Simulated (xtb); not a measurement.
# doublet CH6FGeSi at 3 levels

Aim: a comparison of 3 runs (GFN2-xTB, GFN0-xTB, GFN1-xTB) of doublet CH6FGeSi. 

The results are computed with xtb 6.7.1.

### 1 The system as given

CH6FGeSi has 10 atoms, charge 0, and is taken as a doublet. SMILES of the parent species: `[F][GeH-][CH2][SiH3]`. Geometry: a GFN2-xTB relaxation, a rough one for these elements and not checked as a minimum. This is one conformer, not always the lowest. That shape belongs to the parent species and isn't relaxed for this state.

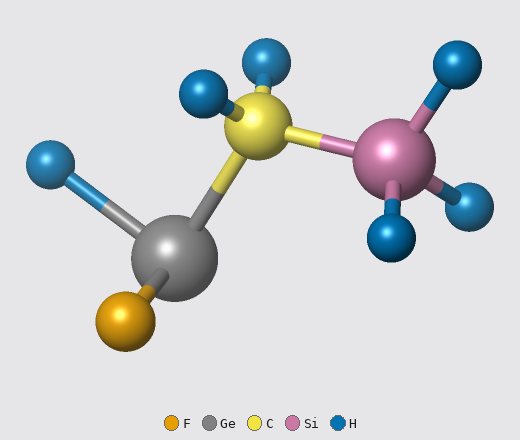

The structure, seen from a chosen angle (fluorine amber, germanium grey, carbon yellow, silicon pink, hydrogen blue).

### 2 Energy and gradient at GFN2-xTB (run 1)

Contents of input.xyz:

```xyz
10

F     -2.53392000     0.85891000    -0.30114000
Ge    -1.14863000     0.45921000    -1.61465000
C      0.41260000     0.44158000    -0.15775000
Si     0.54377000    -1.10471000     0.86413000
H     -0.69473000     2.27163000    -2.08928000
H      1.33814000     0.60806000    -0.71863000
H      0.26407000     1.31358000     0.47891000
H      0.70379000    -2.31473000     0.02006000
H     -0.60715000    -1.36194000     1.74123000
H      1.72207000    -1.17158000     1.77711000
```

Started as:

```
xtb input.xyz -c 0 --uhf 1 --grad --parallel 1 > xtb.out
```

The program printed:

```text
* xtb version 6.7.1
[...]
          :  # basis functions                  34          :
[...]
          :  # electrons                        25          :
[...]
          :  Hamiltonian                  GFN2-xTB          :
[...]
          :  net charge                          0          :
          :  unpaired electrons                  1          :
[...]
   *** convergence criteria satisfied after 15 iterations ***
[...]
         ::                     SUMMARY                     ::
         :::::::::::::::::::::::::::::::::::::::::::::::::::::
         :: total energy             -13.578153366884 Eh    ::
         :: gradient norm              0.054876820623 Eh/a0 ::
         :: HOMO-LUMO gap              4.789514329915 eV    ::
         ::.................................................::
         :: SCC energy               -13.653617870846 Eh    ::
         :: -> isotropic ES            0.013616749974 Eh    ::
         :: -> anisotropic ES          0.004457242060 Eh    ::
         :: -> anisotropic XC          0.005153964780 Eh    ::
         :: -> dispersion             -0.006606190950 Eh    ::
         :: repulsion energy           0.075464503962 Eh    ::
         :: add. restraining           0.000000000000 Eh    ::
         :: total charge              -0.000000000000 e     ::
         :::::::::::::::::::::::::::::::::::::::::::::::::::::
[...]
        13        1.0000           -0.3803992             -10.3512 (HOMO)
        14                         -0.2043878              -5.5617 (LUMO)
[...]
     #   Z          covCN         q      C6AA      α(0)
     1   9          0.682    -0.347    12.889     4.239
     2  32          1.905     0.385   245.580    32.730
     3   6          3.555    -0.198    25.514     7.374
     4  14          3.638     0.453    98.795    19.063
     5   1          0.375    -0.111    12.467     6.322
     6   1          0.924     0.040     2.456     2.451
     7   1          0.925     0.063     2.160     2.298
     8   1          0.912    -0.107     5.815     3.772
     9   1          0.917    -0.083     4.990     3.494
    10   1          0.909    -0.096     5.437     3.648
[...]
molecular dipole:
                 x           y           z       tot (Debye)
 q only:        1.054      -0.719      -0.338
   full:        1.052      -0.710      -0.772       3.776
molecular quadrupole (traceless):
[...]
          | TOTAL ENERGY              -13.578153366884 Eh   |
          | GRADIENT NORM               0.054876820623 Eh/α |
          | HOMO-LUMO GAP               4.789514329915 eV   |
           -------------------------------------------------
[...]
```

Standard error:

```text
normal termination of xtb
```

It took 0.04 s on 1 thread of Arm Neoverse N1, shared host.

### 3 Energy and gradient at GFN0-xTB (run 2)

Contents of coord:

```
$coord
     -4.788414821712      1.623104665702     -0.569072125170  f
     -2.170596118529      0.867781133689     -3.051246287127  ge
      0.779700999021      0.834465262112     -0.298104296160  c
      1.027576374788     -2.087599347135      1.632969036073  si
     -1.312849430561      4.292758556484     -3.948166997658  h
      2.528718116407      1.149066867340     -1.358013884940  h
      0.499019977730      2.482306442786      0.905008738345  h
      1.329970349250     -4.374205752455      0.037907906060  h
     -1.147347216567     -2.573693598173      3.290447819982  h
      3.254240667434     -2.213965333089      3.358251193334  h
$end
```

Started as:

```
xtb coord --grad --chrg 0 -u 1 --gfn 0 -P 1 > out.txt 2> xtb.err
```

The program printed:

```text
* xtb version 6.7.1
[...]
          :  # basis functions                  40          :
[...]
          :  # electrons                        25          :
[...]
 Zeroth order Hamiltonian       ...        0 min,  0.000 sec ( 13.029%)
[...]
         ::                     SUMMARY                     ::
         :::::::::::::::::::::::::::::::::::::::::::::::::::::
         :: total energy             -13.147049129324 Eh    ::
         :: gradient norm              0.067411821994 Eh/a0 ::
         :: HOMO-LUMO gap              4.360136319825 eV    ::
         ::.................................................::
         :: H0 energy                -13.084678405279 Eh    ::
         :: repulsion energy           0.084368635332 Eh    ::
         :: electrostat energy        -0.144197895729 Eh    ::
         :: -> Gsolv                   0.000000000000 Eh    ::
         ::    -> Gsasa                0.000000000000 Eh    ::
         ::    -> Gshift               0.000000000000 Eh    ::
         :: dispersion energy         -0.002541463648 Eh    ::
         :: short-range corr.         -0.000000000000 Eh    ::
         :: add. restraining           0.000000000000 Eh    ::
         :: total charge               0.000000000000 e     ::
         :::::::::::::::::::::::::::::::::::::::::::::::::::::
[...]
        13        1.0000           -0.4052634             -11.0278 (HOMO)
        14                         -0.2450313              -6.6676 (LUMO)
[...]
     #   Z          covCN         q      C6AA      α(0)
     1   9          0.682    -0.296    12.335     4.047
     2  32          1.905     0.544   270.473    33.811
     3   6          3.555    -0.682    44.018     9.771
     4  14          3.638     0.525   136.901    21.658
     5   1          0.375    -0.088    10.843     5.896
     6   1          0.924     0.153     1.373     1.832
     7   1          0.925     0.184     1.186     1.703
     8   1          0.912    -0.122     6.399     3.957
     9   1          0.917    -0.107     5.799     3.767
    10   1          0.909    -0.111     5.967     3.821
[...]
          | TOTAL ENERGY              -13.147049129324 Eh   |
          | GRADIENT NORM               0.067411821994 Eh/α |
          | HOMO-LUMO GAP               4.360136319825 eV   |
           -------------------------------------------------
[...]
```

Standard error:

```text
normal termination of xtb
```

Wall time 0.031 s (1 thread of Arm Neoverse N1, shared host).

### 4 Energy and gradient at GFN1-xTB (run 3)

Contents of in.coord:

```
$coord angs
    -2.5339200     0.8589100    -0.3011400  F
    -1.1486300     0.4592100    -1.6146500  Ge
     0.4126000     0.4415800    -0.1577500  C
     0.5437700    -1.1047100     0.8641300  Si
    -0.6947300     2.2716300    -2.0892800  H
     1.3381400     0.6080600    -0.7186300  H
     0.2640700     1.3135800     0.4789100  H
     0.7037900    -2.3147300     0.0200600  H
    -0.6071500    -1.3619400     1.7412300  H
     1.7220700    -1.1715800     1.7771100  H
$end
```

Started as:

```
xtb --uhf 1 --gfn 1 --grad --parallel 1 -- in.coord > in.out
```

The program printed:

```text
* xtb version 6.7.1
[...]
          :  # basis functions                  40          :
[...]
          :  # electrons                        25          :
[...]
          :  Hamiltonian                  GFN1-xTB          :
[...]
          :  net charge                          0          :
          :  unpaired electrons                  1          :
[...]
   *** convergence criteria satisfied after 13 iterations ***
[...]
         ::                     SUMMARY                     ::
         :::::::::::::::::::::::::::::::::::::::::::::::::::::
         :: total energy             -13.940076933426 Eh    ::
         :: gradient norm              0.090019749128 Eh/a0 ::
         :: HOMO-LUMO gap              4.186447048941 eV    ::
         ::.................................................::
         :: SCC energy               -14.010146829126 Eh    ::
         :: -> electrostatic           0.041007457685 Eh    ::
         :: repulsion energy           0.073452434660 Eh    ::
         :: dispersion energy         -0.003382538960 Eh    ::
         :: halogen bond corr.         0.000000000000 Eh    ::
         :: add. restraining           0.000000000000 Eh    ::
         :: total charge              -0.000000000000 e     ::
         :::::::::::::::::::::::::::::::::::::::::::::::::::::
[...]
        13        1.0000           -0.3988525             -10.8533 (HOMO)
        14                         -0.2450034              -6.6669 (LUMO)
[...]
     #   Z sym  total        # sym  WBO       # sym  WBO       # sym  WBO
 ---------------------------------------------------------------------------
     1   9      1.090 --     2      1.005
     2  32      2.858 --     1      1.005     5      0.855     3      0.807
                             4      0.104
     3   6      3.917 --     4      1.119     6      0.917     7      0.909
                             2      0.807
     4  14      4.135 --     3      1.119     9      0.928    10      0.925
                             8      0.924     2      0.104
     5   1      0.978 --     2      0.855
     6   1      1.002 --     3      0.917
     7   1      0.998 --     3      0.909
     8   1      0.988 --     4      0.924
     9   1      0.991 --     4      0.928
    10   1      0.987 --     4      0.925
[...]
          | TOTAL ENERGY              -13.940076933426 Eh   |
          | GRADIENT NORM               0.090019749128 Eh/α |
          | HOMO-LUMO GAP               4.186447048941 eV   |
           -------------------------------------------------
[...]
```

Standard error:

```text
normal termination of xtb
```

Wall time 0.041 s (1 thread of Arm Neoverse N1, shared host).

### 5 The series

```csv
run,level,energy (Eh),dipole moment (D),HOMO energy (eV),LUMO energy (eV),wall time
1,GFN2-xTB,-13.578153,3.78,-10.35,-5.56,0.04 s
2,GFN0-xTB,-13.147049,3.51,-11.03,-6.67,0.031 s
3,GFN1-xTB,-13.940077,3.67,-10.85,-6.67,0.041 s
```

### 6 What came out

```
                          quantity         value
               run 3: total energy  -13.94008 Eh
              run 3: dipole moment        3.67 D
run 3: HOMO energy (partly filled)     -10.85 eV
                run 3: LUMO energy      -6.67 eV
          run 3: dispersion energy  -8.88 kJ/mol
   run 3: largest force on an atom    3.376 eV/Å
```

In words: The dipole moment (its size) runs from 3.51 D (GFN0-xTB) to 3.78 D (GFN2-xTB). Force-field and semi-empirical energies have zeros of their own, so their totals don't compare. All runs together took 0.11 s, the longest 0.041 s.
